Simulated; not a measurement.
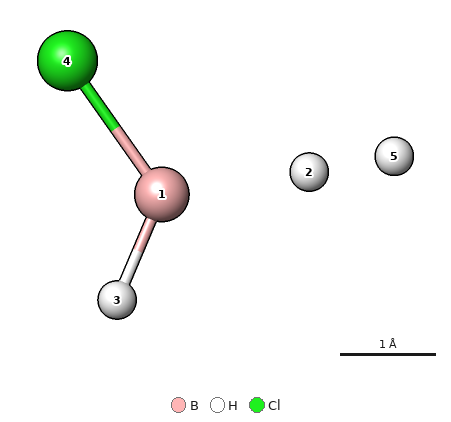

Figure 1. The input geometry (ball-and-stick view, seen on its broad side; atoms are numbered from 1 in the order of the input). Bond lengths as drawn: B–Cl 1.72 Å and B–H 1.21 Å.

## Run report: BH₃Cl, molecular dynamics (part 1 of 5)

The run: molecular dynamics of BH₃Cl, multiplicity 2. Method and program: UKS PBE0-D4/def2-SVP.

It belongs to a series of runs on one base structure; here: dynamics from the highest image of the converged band. Figures and captions count atoms from 1; the log counts them from 0 in places.

### Input file
```yaml
crystal:
  periodic: [false, false, false]
  atoms:
    - { symbol: B, position_ang: [-0.005359, 0.0, -0.066057] }
    - { symbol: H, position_ang: [-0.011404, 0.0, 1.503936] }
    - { symbol: H, position_ang: [1.024408, 0.0, -0.694189] }
    - { symbol: Cl, position_ang: [-1.543278, 0.0, -0.842853] }
    - { symbol: H, position_ang: [-0.04467, 0.0, 2.414163] }
magnetization:
  spin_polarized: true
  initial_magnetization: 1
basis:
  gaussian: { orbitals: def2-SVP }
hamiltonian:
  xc: pbe0
  dispersion: d4
md:
  timestep: 0.5
  n_steps: 200
  ensemble: nve
  temperature: 100.0
  initial_velocities: maxwell_boltzmann
  seed: 11831
```

Machine: 1 thread of Intel Xeon (Granite Rapids), 32 GiB of memory available, shared host.

Run as:
```bash
dft run input.yaml --threads 1 --pin off --max-ram 2048MiB --backend cpu --events-out ev --progress --plain --runs-dir out
```

### The program's output
```
Engine: dft, x86_64-unknown-linux-gnu
Functional definition: PBE0
  parameter a = 0.25
  parameter kappa = 0.804
  parameter beta = 0.06672455060314922
  exchange = (1 - a)*pbe_x(kappa = kappa, mu = beta*pi^2/3) + a*exact_x
  correlation = pbe_c(beta = beta)
497 factors; integrals over basis functions are off by at most 3.9e-4 eV
mean field evaluation 1: about -13234.9319 eV, gradient 7.3e0 eV
mean field evaluation 2: about -13235.1541 eV, gradient 6.9e0 eV
mean field evaluation 4: about -13235.4669 eV, gradient 3.2e-1 eV
mean field evaluation 8: about -13235.4887 eV, gradient 3.0e-2 eV
mean field evaluation 16: about -13235.4887 eV, gradient 4.8e-5 eV
mean field -13235.48868725 eV, -486.3952379201 hartree, gradient 4.8e-5 eV, S^2 0.759125; 1 other end points of the search recorded, 0 dependent functions left out
the calculation of the forces begins
reference -13235.48871034 eV, -486.3952387685 hartree; 13, 12 occupied and 34, 35 virtual orbitals, 497 factors
md step     0: t =     0.00 fs  T =   100.0 K  F+E_penalty+E_count = -13235.54628335 eV  E_kin = 0.038778 eV  conserved = -13235.50750535 eV  (36 SCF iters)
these checks for a lower state are left out or cut short: starts, cluster_reference, orbital_swaps, neighbouring_geometries, increment
497 factors; integrals over basis functions are off by at most 3.9e-4 eV
mean field -13235.48750843 eV, -486.3951945993 hartree, gradient 2.3e-5 eV, S^2 0.759244; 0 other end points of the search recorded, 0 dependent functions left out
the calculation of the forces begins
reference -13235.48753153 eV, -486.3951954480 hartree; 13, 12 occupied and 34, 35 virtual orbitals, 497 factors
md step     1: t =     0.50 fs  T =    98.1 K  F+E_penalty+E_count = -13235.54555550 eV  E_kin = 0.038055 eV  conserved = -13235.50750027 eV  (28 SCF iters)
[... from here on the SCF iterations and repeated set-up lines of each step are left out, up to the last step ...]
md step     2: t =     1.00 fs  T =    93.9 K  F+E_penalty+E_count = -13235.54388697 eV  E_kin = 0.036400 eV  conserved = -13235.50748726 eV  (28 SCF iters)
md step     3: t =     1.50 fs  T =    87.7 K  F+E_penalty+E_count = -13235.54149015 eV  E_kin = 0.034021 eV  conserved = -13235.50746866 eV  (28 SCF iters)
md step     4: t =     2.00 fs  T =    80.5 K  F+E_penalty+E_count = -13235.53866457 eV  E_kin = 0.031217 eV  conserved = -13235.50744741 eV  (28 SCF iters)
md step     5: t =     2.50 fs  T =    73.0 K  F+E_penalty+E_count = -13235.53575130 eV  E_kin = 0.028325 eV  conserved = -13235.50742634 eV  (28 SCF iters)
md step     6: t =     3.00 fs  T =    66.2 K  F+E_penalty+E_count = -13235.53308796 eV  E_kin = 0.025680 eV  conserved = -13235.50740786 eV  (28 SCF iters)
md step     7: t =     3.50 fs  T =    60.8 K  F+E_penalty+E_count = -13235.53096973 eV  E_kin = 0.023576 eV  conserved = -13235.50739389 eV  (29 SCF iters)
md step     8: t =     4.00 fs  T =    57.3 K  F+E_penalty+E_count = -13235.52961868 eV  E_kin = 0.022233 eV  conserved = -13235.50738593 eV  (29 SCF iters)
md step     9: t =     4.50 fs  T =    56.2 K  F+E_penalty+E_count = -13235.52916025 eV  E_kin = 0.021775 eV  conserved = -13235.50738537 eV  (29 SCF iters)
md step    10: t =     5.00 fs  T =    57.3 K  F+E_penalty+E_count = -13235.52960231 eV  E_kin = 0.022208 eV  conserved = -13235.50739400 eV  (30 SCF iters)
md step    11: t =     5.50 fs  T =    60.3 K  F+E_penalty+E_count = -13235.53081168 eV  E_kin = 0.023398 eV  conserved = -13235.50741400 eV  (30 SCF iters)
md step    12: t =     6.00 fs  T =    64.6 K  F+E_penalty+E_count = -13235.53248887 eV  E_kin = 0.025043 eV  conserved = -13235.50744621 eV  (31 SCF iters)
md step    13: t =     6.50 fs  T =    68.8 K  F+E_penalty+E_count = -13235.53417016 eV  E_kin = 0.026686 eV  conserved = -13235.50748375 eV  (30 SCF iters)
md step    14: t =     7.00 fs  T =    71.8 K  F+E_penalty+E_count = -13235.53534065 eV  E_kin = 0.027836 eV  conserved = -13235.50750452 eV  (30 SCF iters)
md step    15: t =     7.50 fs  T =    72.8 K  F+E_penalty+E_count = -13235.53571766 eV  E_kin = 0.028227 eV  conserved = -13235.50749038 eV  (30 SCF iters)
md step    16: t =     8.00 fs  T =    72.2 K  F+E_penalty+E_count = -13235.53544615 eV  E_kin = 0.027981 eV  conserved = -13235.50746498 eV  (30 SCF iters)
md step    17: t =     8.50 fs  T =    70.7 K  F+E_penalty+E_count = -13235.53485355 eV  E_kin = 0.027399 eV  conserved = -13235.50745460 eV  (30 SCF iters)
md step    18: t =     9.00 fs  T =    68.9 K  F+E_penalty+E_count = -13235.53417512 eV  E_kin = 0.026731 eV  conserved = -13235.50744451 eV  (30 SCF iters)
md step    19: t =     9.50 fs  T =    67.7 K  F+E_penalty+E_count = -13235.53368442 eV  E_kin = 0.026266 eV  conserved = -13235.50741806 eV  (30 SCF iters)
md step    20: t =    10.00 fs  T =    68.3 K  F+E_penalty+E_count = -13235.53387045 eV  E_kin = 0.026491 eV  conserved = -13235.50737969 eV  (30 SCF iters)
md step    21: t =    10.50 fs  T =    72.2 K  F+E_penalty+E_count = -13235.53536248 eV  E_kin = 0.028015 eV  conserved = -13235.50734789 eV  (30 SCF iters)
md step    22: t =    11.00 fs  T =    80.8 K  F+E_penalty+E_count = -13235.53865830 eV  E_kin = 0.031316 eV  conserved = -13235.50734242 eV  (29 SCF iters)
md step    23: t =    11.50 fs  T =    94.0 K  F+E_penalty+E_count = -13235.54383589 eV  E_kin = 0.036464 eV  conserved = -13235.50737194 eV  (29 SCF iters)
md step    24: t =    12.00 fs  T =   110.9 K  F+E_penalty+E_count = -13235.55043110 eV  E_kin = 0.043003 eV  conserved = -13235.50742777 eV  (40 SCF iters)
md step    25: t =    12.50 fs  T =   129.2 K  F+E_penalty+E_count = -13235.55757162 eV  E_kin = 0.050083 eV  conserved = -13235.50748882 eV  (28 SCF iters)
md step    26: t =    13.00 fs  T =   146.4 K  F+E_penalty+E_count = -13235.56429994 eV  E_kin = 0.056767 eV  conserved = -13235.50753263 eV  (27 SCF iters)
md step    27: t =    13.50 fs  T =   160.8 K  F+E_penalty+E_count = -13235.56991195 eV  E_kin = 0.062365 eV  conserved = -13235.50754731 eV  (28 SCF iters)
md step    28: t =    14.00 fs  T =   171.8 K  F+E_penalty+E_count = -13235.57414411 eV  E_kin = 0.066609 eV  conserved = -13235.50753475 eV  (28 SCF iters)
md step    29: t =    14.50 fs  T =   179.6 K  F+E_penalty+E_count = -13235.57715874 eV  E_kin = 0.069654 eV  conserved = -13235.50750491 eV  (27 SCF iters)
md step    30: t =    15.00 fs  T =   185.5 K  F+E_penalty+E_count = -13235.57940856 eV  E_kin = 0.071942 eV  conserved = -13235.50746624 eV  (28 SCF iters)
md step    31: t =    15.50 fs  T =   191.0 K  F+E_penalty+E_count = -13235.58150556 eV  E_kin = 0.074082 eV  conserved = -13235.50742369 eV  (28 SCF iters)
md step    32: t =    16.00 fs  T =   197.9 K  F+E_penalty+E_count = -13235.58412587 eV  E_kin = 0.076742 eV  conserved = -13235.50738395 eV  (29 SCF iters)
md step    33: t =    16.50 fs  T =   207.7 K  F+E_penalty+E_count = -13235.58789676 eV  E_kin = 0.080541 eV  conserved = -13235.50735599 eV  (29 SCF iters)
md step    34: t =    17.00 fs  T =   221.5 K  F+E_penalty+E_count = -13235.59325878 eV  E_kin = 0.085912 eV  conserved = -13235.50734686 eV  (30 SCF iters)
md step    35: t =    17.50 fs  T =   239.8 K  F+E_penalty+E_count = -13235.60035649 eV  E_kin = 0.092995 eV  conserved = -13235.50736148 eV  (30 SCF iters)
md step    36: t =    18.00 fs  T =   261.9 K  F+E_penalty+E_count = -13235.60895547 eV  E_kin = 0.101544 eV  conserved = -13235.50741142 eV  (30 SCF iters)
md step    37: t =    18.50 fs  T =   285.7 K  F+E_penalty+E_count = -13235.61829590 eV  E_kin = 0.110787 eV  conserved = -13235.50750879 eV  (30 SCF iters)
md step    38: t =    19.00 fs  T =   307.8 K  F+E_penalty+E_count = -13235.62698601 eV  E_kin = 0.119354 eV  conserved = -13235.50763236 eV  (29 SCF iters)
md step    39: t =    19.50 fs  T =   324.0 K  F+E_penalty+E_count = -13235.63334325 eV  E_kin = 0.125623 eV  conserved = -13235.50772000 eV  (29 SCF iters)
md step    40: t =    20.00 fs  T =   331.6 K  F+E_penalty+E_count = -13235.63629547 eV  E_kin = 0.128591 eV  conserved = -13235.50770428 eV  (29 SCF iters)
md step    41: t =    20.50 fs  T =   332.1 K  F+E_penalty+E_count = -13235.63635396 eV  E_kin = 0.128792 eV  conserved = -13235.50756210 eV  (28 SCF iters)
md step    42: t =    21.00 fs  T =   331.4 K  F+E_penalty+E_count = -13235.63588625 eV  E_kin = 0.128529 eV  conserved = -13235.50735749 eV  (30 SCF iters)
md step    43: t =    21.50 fs  T =   337.5 K  F+E_penalty+E_count = -13235.63808744 eV  E_kin = 0.130862 eV  conserved = -13235.50722507 eV  (29 SCF iters)
md step    44: t =    22.00 fs  T =   355.1 K  F+E_penalty+E_count = -13235.64496629 eV  E_kin = 0.137696 eV  conserved = -13235.50727038 eV  (29 SCF iters, 3 dispersion substeps)
md step    45: t =    22.50 fs  T =   382.6 K  F+E_penalty+E_count = -13235.65582154 eV  E_kin = 0.148352 eV  conserved = -13235.50747003 eV  (28 SCF iters, 3 dispersion substeps)
md step    46: t =    23.00 fs  T =   412.4 K  F+E_penalty+E_count = -13235.66760774 eV  E_kin = 0.159919 eV  conserved = -13235.50768903 eV  (28 SCF iters, 3 dispersion substeps)
md step    47: t =    23.50 fs  T =   436.2 K  F+E_penalty+E_count = -13235.67693417 eV  E_kin = 0.169137 eV  conserved = -13235.50779742 eV  (28 SCF iters, 3 dispersion substeps)
md step    48: t =    24.00 fs  T =   449.5 K  F+E_penalty+E_count = -13235.68204746 eV  E_kin = 0.174292 eV  conserved = -13235.50775505 eV  (28 SCF iters, 3 dispersion substeps)
md step    49: t =    24.50 fs  T =   453.6 K  F+E_penalty+E_count = -13235.68350443 eV  E_kin = 0.175897 eV  conserved = -13235.50760773 eV  (28 SCF iters, 3 dispersion substeps)
md step    50: t =    25.00 fs  T =   454.1 K  F+E_penalty+E_count = -13235.68351122 eV  E_kin = 0.176076 eV  conserved = -13235.50743539 eV  (28 SCF iters, 3 dispersion substeps)
md step    51: t =    25.50 fs  T =   457.4 K  F+E_penalty+E_count = -13235.68468704 eV  E_kin = 0.177378 eV  conserved = -13235.50730882 eV  (28 SCF iters, 3 dispersion substeps)
md step    52: t =    26.00 fs  T =   468.5 K  F+E_penalty+E_count = -13235.68896049 eV  E_kin = 0.181686 eV  conserved = -13235.50727407 eV  (28 SCF iters, 3 dispersion substeps)
md step    53: t =    26.50 fs  T =   488.7 K  F+E_penalty+E_count = -13235.69686605 eV  E_kin = 0.189515 eV  conserved = -13235.50735096 eV  (30 SCF iters, 3 dispersion substeps)
md step    54: t =    27.00 fs  T =   515.0 K  F+E_penalty+E_count = -13235.70724086 eV  E_kin = 0.199715 eV  conserved = -13235.50752550 eV  (28 SCF iters, 3 dispersion substeps)
md step    55: t =    27.50 fs  T =   540.8 K  F+E_penalty+E_count = -13235.71744563 eV  E_kin = 0.209711 eV  conserved = -13235.50773438 eV  (28 SCF iters, 3 dispersion substeps)
md step    56: t =    28.00 fs  T =   558.3 K  F+E_penalty+E_count = -13235.72438055 eV  E_kin = 0.216514 eV  conserved = -13235.50786630 eV  (28 SCF iters, 3 dispersion substeps)
md step    57: t =    28.50 fs  T =   563.2 K  F+E_penalty+E_count = -13235.72622846 eV  E_kin = 0.218417 eV  conserved = -13235.50781171 eV  (29 SCF iters, 3 dispersion substeps)
md step    58: t =    29.00 fs  T =   558.3 K  F+E_penalty+E_count = -13235.72406328 eV  E_kin = 0.216502 eV  conserved = -13235.50756103 eV  (28 SCF iters, 3 dispersion substeps)
md step    59: t =    29.50 fs  T =   553.3 K  F+E_penalty+E_count = -13235.72184879 eV  E_kin = 0.214577 eV  conserved = -13235.50727197 eV  (27 SCF iters, 3 dispersion substeps)
md step    60: t =    30.00 fs  T =   559.1 K  F+E_penalty+E_count = -13235.72398972 eV  E_kin = 0.216812 eV  conserved = -13235.50717772 eV  (28 SCF iters, 3 dispersion substeps)
md step    61: t =    30.50 fs  T =   579.0 K  F+E_penalty+E_count = -13235.73189392 eV  E_kin = 0.224526 eV  conserved = -13235.50736779 eV  (28 SCF iters, 3 dispersion substeps)
md step    62: t =    31.00 fs  T =   606.0 K  F+E_penalty+E_count = -13235.74268789 eV  E_kin = 0.234999 eV  conserved = -13235.50768917 eV  (28 SCF iters, 3 dispersion substeps)
md step    63: t =    31.50 fs  T =   628.1 K  F+E_penalty+E_count = -13235.75145512 eV  E_kin = 0.243553 eV  conserved = -13235.50790189 eV  (27 SCF iters, 3 dispersion substeps)
md step    64: t =    32.00 fs  T =   636.8 K  F+E_penalty+E_count = -13235.75481950 eV  E_kin = 0.246934 eV  conserved = -13235.50788600 eV  (27 SCF iters, 3 dispersion substeps)
md step    65: t =    32.50 fs  T =   632.2 K  F+E_penalty+E_count = -13235.75285325 eV  E_kin = 0.245164 eV  conserved = -13235.50768927 eV  (27 SCF iters, 3 dispersion substeps)
md step    66: t =    33.00 fs  T =   621.6 K  F+E_penalty+E_count = -13235.74846662 eV  E_kin = 0.241025 eV  conserved = -13235.50744132 eV  (28 SCF iters, 3 dispersion substeps)
md step    67: t =    33.50 fs  T =   614.2 K  F+E_penalty+E_count = -13235.74544220 eV  E_kin = 0.238179 eV  conserved = -13235.50726324 eV  (28 SCF iters, 3 dispersion substeps)
md step    68: t =    34.00 fs  T =   617.1 K  F+E_penalty+E_count = -13235.74652557 eV  E_kin = 0.239299 eV  conserved = -13235.50722672 eV  (27 SCF iters, 3 dispersion substeps)
md step    69: t =    34.50 fs  T =   631.6 K  F+E_penalty+E_count = -13235.75228133 eV  E_kin = 0.244933 eV  conserved = -13235.50734791 eV  (27 SCF iters, 3 dispersion substeps)
md step    70: t =    35.00 fs  T =   653.1 K  F+E_penalty+E_count = -13235.76083922 eV  E_kin = 0.253255 eV  conserved = -13235.50758381 eV  (28 SCF iters, 3 dispersion substeps)
md step    71: t =    35.50 fs  T =   672.5 K  F+E_penalty+E_count = -13235.76859095 eV  E_kin = 0.260764 eV  conserved = -13235.50782681 eV  (28 SCF iters, 3 dispersion substeps)
md step    72: t =    36.00 fs  T =   680.7 K  F+E_penalty+E_count = -13235.77190893 eV  E_kin = 0.263981 eV  conserved = -13235.50792807 eV  (28 SCF iters, 3 dispersion substeps)
md step    73: t =    36.50 fs  T =   674.8 K  F+E_penalty+E_count = -13235.76943927 eV  E_kin = 0.261656 eV  conserved = -13235.50778278 eV  (28 SCF iters, 3 dispersion substeps)
md step    74: t =    37.00 fs  T =   660.5 K  F+E_penalty+E_count = -13235.76358457 eV  E_kin = 0.256133 eV  conserved = -13235.50745135 eV  (26 SCF iters, 3 dispersion substeps)
md step    75: t =    37.50 fs  T =   650.5 K  F+E_penalty+E_count = -13235.75944293 eV  E_kin = 0.252264 eV  conserved = -13235.50717901 eV  (30 SCF iters, 3 dispersion substeps)
md step    76: t =    38.00 fs  T =   654.8 K  F+E_penalty+E_count = -13235.76110398 eV  E_kin = 0.253902 eV  conserved = -13235.50720211 eV  (27 SCF iters, 3 dispersion substeps)
md step    77: t =    38.50 fs  T =   672.3 K  F+E_penalty+E_count = -13235.76820812 eV  E_kin = 0.260706 eV  conserved = -13235.50750187 eV  (27 SCF iters, 3 dispersion substeps)
md step    78: t =    39.00 fs  T =   692.1 K  F+E_penalty+E_count = -13235.77622310 eV  E_kin = 0.268399 eV  conserved = -13235.50782387 eV  (27 SCF iters, 3 dispersion substeps)
md step    79: t =    39.50 fs  T =   702.0 K  F+E_penalty+E_count = -13235.78016887 eV  E_kin = 0.272233 eV  conserved = -13235.50793607 eV  (27 SCF iters, 3 dispersion substeps)
md step    80: t =    40.00 fs  T =   697.2 K  F+E_penalty+E_count = -13235.77814670 eV  E_kin = 0.270345 eV  conserved = -13235.50780129 eV  (27 SCF iters, 3 dispersion substeps)
md step    81: t =    40.50 fs  T =   682.1 K  F+E_penalty+E_count = -13235.77204970 eV  E_kin = 0.264511 eV  conserved = -13235.50753849 eV  (27 SCF iters, 3 dispersion substeps)
md step    82: t =    41.00 fs  T =   666.7 K  F+E_penalty+E_count = -13235.76584170 eV  E_kin = 0.258541 eV  conserved = -13235.50730096 eV  (27 SCF iters, 3 dispersion substeps)
md step    83: t =    41.50 fs  T =   660.1 K  F+E_penalty+E_count = -13235.76317810 eV  E_kin = 0.255981 eV  conserved = -13235.50719732 eV  (28 SCF iters, 3 dispersion substeps)
md step    84: t =    42.00 fs  T =   666.4 K  F+E_penalty+E_count = -13235.76566704 eV  E_kin = 0.258398 eV  conserved = -13235.50726933 eV  (28 SCF iters, 3 dispersion substeps)
md step    85: t =    42.50 fs  T =   682.6 K  F+E_penalty+E_count = -13235.77219335 eV  E_kin = 0.264702 eV  conserved = -13235.50749093 eV  (27 SCF iters, 3 dispersion substeps)
md step    86: t =    43.00 fs  T =   700.3 K  F+E_penalty+E_count = -13235.77934278 eV  E_kin = 0.271577 eV  conserved = -13235.50776570 eV  (28 SCF iters, 3 dispersion substeps)
md step    87: t =    43.50 fs  T =   709.2 K  F+E_penalty+E_count = -13235.78295481 eV  E_kin = 0.275014 eV  conserved = -13235.50794035 eV  (28 SCF iters, 3 dispersion substeps)
md step    88: t =    44.00 fs  T =   703.1 K  F+E_penalty+E_count = -13235.78052070 eV  E_kin = 0.272647 eV  conserved = -13235.50787375 eV  (28 SCF iters, 3 dispersion substeps)
md step    89: t =    44.50 fs  T =   685.2 K  F+E_penalty+E_count = -13235.77326207 eV  E_kin = 0.265698 eV  conserved = -13235.50756394 eV  (28 SCF iters, 3 dispersion substeps)
md step    90: t =    45.00 fs  T =   667.3 K  F+E_penalty+E_count = -13235.76599891 eV  E_kin = 0.258777 eV  conserved = -13235.50722217 eV  (28 SCF iters, 3 dispersion substeps)
md step    91: t =    45.50 fs  T =   662.1 K  F+E_penalty+E_count = -13235.76389848 eV  E_kin = 0.256764 eV  conserved = -13235.50713464 eV  (28 SCF iters, 3 dispersion substeps)
md step    92: t =    46.00 fs  T =   672.8 K  F+E_penalty+E_count = -13235.76827579 eV  E_kin = 0.260897 eV  conserved = -13235.50737851 eV  (27 SCF iters, 3 dispersion substeps)
md step    93: t =    46.50 fs  T =   690.5 K  F+E_penalty+E_count = -13235.77548108 eV  E_kin = 0.267744 eV  conserved = -13235.50773675 eV  (27 SCF iters, 3 dispersion substeps)
md step    94: t =    47.00 fs  T =   701.7 K  F+E_penalty+E_count = -13235.78005075 eV  E_kin = 0.272120 eV  conserved = -13235.50793049 eV  (27 SCF iters, 3 dispersion substeps)
md step    95: t =    47.50 fs  T =   698.9 K  F+E_penalty+E_count = -13235.77887866 eV  E_kin = 0.271020 eV  conserved = -13235.50785849 eV  (27 SCF iters, 3 dispersion substeps)
md step    96: t =    48.00 fs  T =   684.1 K  F+E_penalty+E_count = -13235.77288281 eV  E_kin = 0.265271 eV  conserved = -13235.50761219 eV  (27 SCF iters, 3 dispersion substeps)
md step    97: t =    48.50 fs  T =   666.3 K  F+E_penalty+E_count = -13235.76574648 eV  E_kin = 0.258394 eV  conserved = -13235.50735254 eV  (29 SCF iters, 3 dispersion substeps)
md step    98: t =    49.00 fs  T =   655.6 K  F+E_penalty+E_count = -13235.76145558 eV  E_kin = 0.254247 eV  conserved = -13235.50720861 eV  (28 SCF iters, 3 dispersion substeps)
md step    99: t =    49.50 fs  T =   657.6 K  F+E_penalty+E_count = -13235.76224142 eV  E_kin = 0.255001 eV  conserved = -13235.50724070 eV  (28 SCF iters, 3 dispersion substeps)
md step   100: t =    50.00 fs  T =   670.9 K  F+E_penalty+E_count = -13235.76759888 eV  E_kin = 0.260161 eV  conserved = -13235.50743740 eV  (26 SCF iters, 3 dispersion substeps)
md step   101: t =    50.50 fs  T =   687.9 K  F+E_penalty+E_count = -13235.77447318 eV  E_kin = 0.266759 eV  conserved = -13235.50771453 eV  (27 SCF iters, 3 dispersion substeps)
md step   102: t =    51.00 fs  T =   698.1 K  F+E_penalty+E_count = -13235.77862408 eV  E_kin = 0.270700 eV  conserved = -13235.50792405 eV  (27 SCF iters, 3 dispersion substeps)
md step   103: t =    51.50 fs  T =   693.8 K  F+E_penalty+E_count = -13235.77696276 eV  E_kin = 0.269052 eV  conserved = -13235.50791058 eV  (27 SCF iters, 3 dispersion substeps)
md step   104: t =    52.00 fs  T =   676.3 K  F+E_penalty+E_count = -13235.76988087 eV  E_kin = 0.262248 eV  conserved = -13235.50763317 eV  (27 SCF iters, 3 dispersion substeps)
md step   105: t =    52.50 fs  T =   656.2 K  F+E_penalty+E_count = -13235.76171648 eV  E_kin = 0.254450 eV  conserved = -13235.50726604 eV  (27 SCF iters, 3 dispersion substeps)
md step   106: t =    53.00 fs  T =   647.1 K  F+E_penalty+E_count = -13235.75802314 eV  E_kin = 0.250915 eV  conserved = -13235.50710847 eV  (27 SCF iters, 3 dispersion substeps)
md step   107: t =    53.50 fs  T =   654.6 K  F+E_penalty+E_count = -13235.76115380 eV  E_kin = 0.253853 eV  conserved = -13235.50730048 eV  (26 SCF iters, 3 dispersion substeps)
md step   108: t =    54.00 fs  T =   672.0 K  F+E_penalty+E_count = -13235.76823833 eV  E_kin = 0.260569 eV  conserved = -13235.50766927 eV  (27 SCF iters, 3 dispersion substeps)
md step   109: t =    54.50 fs  T =   685.4 K  F+E_penalty+E_count = -13235.77368309 eV  E_kin = 0.265765 eV  conserved = -13235.50791797 eV  (27 SCF iters, 3 dispersion substeps)
```

Time and hardware: the PBE0-D4/def2-SVP dynamics run behind this (5 atoms in its input) needed 2.1 min on one thread of Intel Xeon 6975P-C (Granite Rapids). The machine was shared with other jobs. The program was a development build.
